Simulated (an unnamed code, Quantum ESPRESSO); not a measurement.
# SrTiO3, cubic perovskite type, strained in the (001) plane: the gap on the mesh at a withheld member of a series

How the rows were computed: Quantum ESPRESSO 7.5, PBE, GBRV ultrasoft. The cubic cell is relaxed first; each member is held at its strain in the plane while the axis along [001] relaxes. pwcond (ikind = 0) gives the complex bands along [001] at three points across. Fixed occupations. The series steps biaxial strain in the plane.

| biaxial strain in the plane | gap on the mesh (eV) |
| --- | --- |
| -4 % | 1.7965 |
| -3 % | 1.8108 |
| -2 % | 1.8227 |
| -1 % | 1.8324 |
| 0 % | 1.8398 |
| 1 % | 1.7861 |
| 2 % | 1.7382 |
| 3 % | 1.6957 |

One more run was made and is withheld. What is the gap on the mesh at 4 %?

**Fit.** The rows at 2 % and 3 % give a slope of (1.6957 − (1.7382))/(3 − (2)) = −0.0425, so a straight line gives 1.6532 eV. A parabola through these and the row at 1 % gives 1.6586 eV.

**Check.** 1.6582 eV. The line misses by −0.0050 and the parabola by +0.0004 eV. The parabola does better.

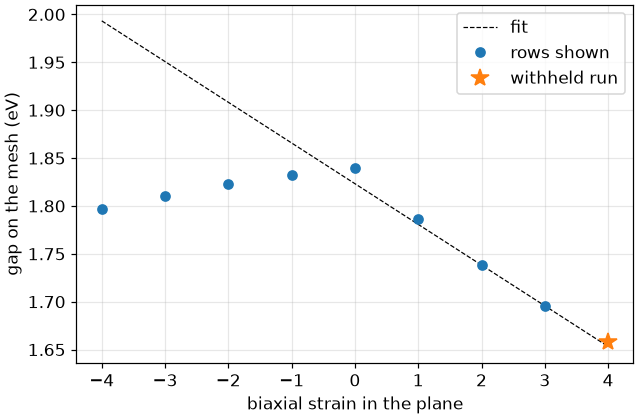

The rows shown, the fit and the withheld run.

Caveats: Atoms keep their symmetric sites, so polar or tilted distortions are left out; semilocal gaps and decay constants are too small; no spin-orbit coupling; three points across.

Measured cost of this study's runs, whether or not they are used above (PBE, SrTiO3, 5 atoms), all on 4 MPI ranks of Intel Xeon at 2.70GHz, shared host:

| program | run | k-mesh | cutoff | runs | wall time |
| --- | --- | --- | --- | --- | --- |
| Quantum ESPRESSO's pw.x | cell relaxation | 6×6×6 | 50 Ry | 9 | 24 to 77 s each |
| Quantum ESPRESSO's pw.x | SCF | 6×6×6 | 40 Ry | 9 | 7 to 10 s each |
| Quantum ESPRESSO's pwcond.x | complex bands | – | – | 9 | 2.5 to 3.5 min each |

Each time is that of one step. Some steps read the files of earlier runs, which need not all be listed here.
